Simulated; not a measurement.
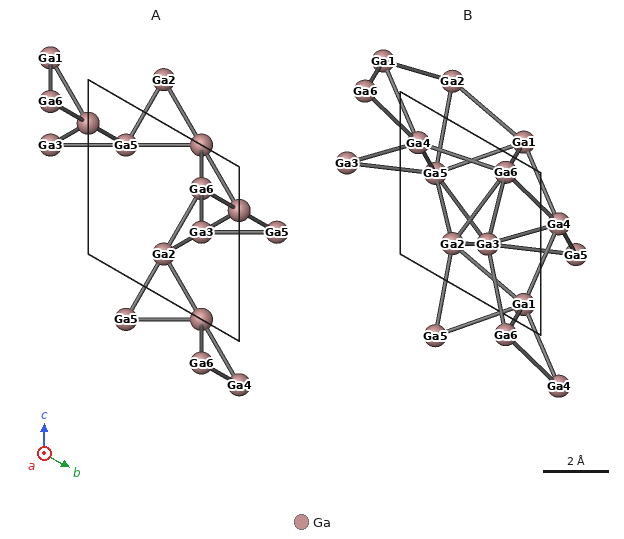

Two geometries of solid Ga (built on the random type) (coarse preliminary run), drawn at one scale. One is the start of a relaxation, the other its converged end. A ball-and-stick model of the cell of the calculation, seen along the a axis.

All numbers below come from DFT PBE, scalar-relativistic, plane waves, PAW. Settings: plane-wave cutoff 420 eV; k-point mesh 4 × 4 × 4; occupations gaussian; smearing width 0.1 eV; no spin polarisation; cell and atoms relaxed; force threshold 0.04 eV/Å; at most 70 steps.

### Which geometry has the lower energy?

Structure B is the relaxed one. Case: random cell with space group I2_13 (No. 199). The largest moves relative to the cell, 0.79 Å, are those of Ga1, Ga2, Ga3, Ga4, Ga5 and Ga6. Ga5 goes along [−1 0 −1]. Cell: a = b = c 5.703 → 5.311 Å (−6.9 %). Volume −19.3 %. Near-neighbour distances that change, for instance: Ga1–Ga2 4.033 → 2.847 Å, Ga1–Ga2 (another image) 2.328 → 2.890 Å. Among the angles between lasting bonds that change: Ga2–Ga1–Ga4 180.0° → 148.4°, Ga2–Ga1–Ga6 120.0° → 93.6°, Ga5–Ga1–Ga6 90.0° → 73.2°. The space group stays I2_13 (No. 199). After 5 accepted moves (6 points after the start) the energy has fallen by 818 meV per atom. Largest force component: 2.2 eV/Å at the start, 0.02 eV/Å at the end. The pressure goes from 15.58 to −0.25 GPa. The SCF was repeated once at an unchanged geometry on a basis and grid sized afresh for the cell, which shifted the energy by 1.1 meV per atom at most. The run took of the order of 24 core-seconds on a shared host.
